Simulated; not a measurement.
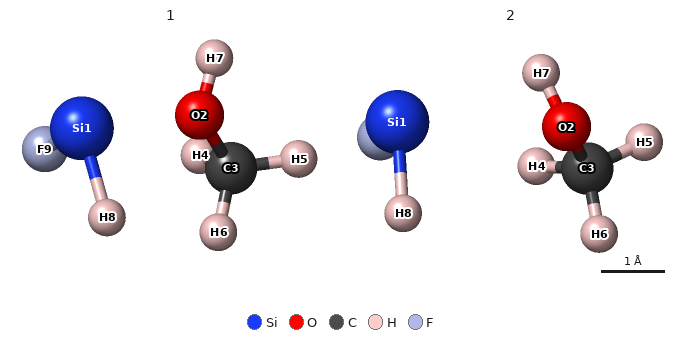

Two geometries of CH5FOSi, drawn at one scale. One is the start of a relaxation, the other its converged end. Style: ball-and-stick. Shown at a tilt.

These are results of RHF/def2-SVP, not measurements. (no spin polarisation; force threshold 0.03 eV/Å; at most 50 steps)

**Which of the two is the end point?**

Structure 1 is the relaxed one. The run was meant to prepare an end point of a later path (reaction) calculation, from a guessed geometry; whether the relaxed structure still is that end point isn't judged here. Over 11 geometry steps the energy falls by 48.0 kJ/mol. Largest force component: 1.2 eV/Å at the start, 0.028 eV/Å at the end. The largest move after the best rigid fit is that of H8, 0.74 Å. Largest moves by element: H 0.74 Å, O 0.47 Å, Si 0.45 Å, C 0.28 Å, F 0.23 Å. Near-neighbour distances that change, for instance: Si1–O2 2.860 → 2.057 Å, O2–H7 0.969 → 0.948 Å, O2–C3 1.403 → 1.422 Å, Si1–F9 1.637 → 1.654 Å. Among other motions, groups turn about O2–C3 by about 25°.

Limits of the set-up: the start holds two separate molecules, 2.7 Å apart at their closest, whose relative position is a soft coordinate and is computed without a dispersion correction; Hartree-Fock leaves out electron correlation.

The run behind this (9 atoms in its input) took 19 s of wall time on one thread of Arm Neoverse V2, with a peak memory of 0.15 GiB. Launch command: `dft run input.yaml --threads 1 --pin off --max-ram 2048MiB --backend cpu --events-out ev --progress --plain --runs-dir out`. The host was shared, and the program was a development build.
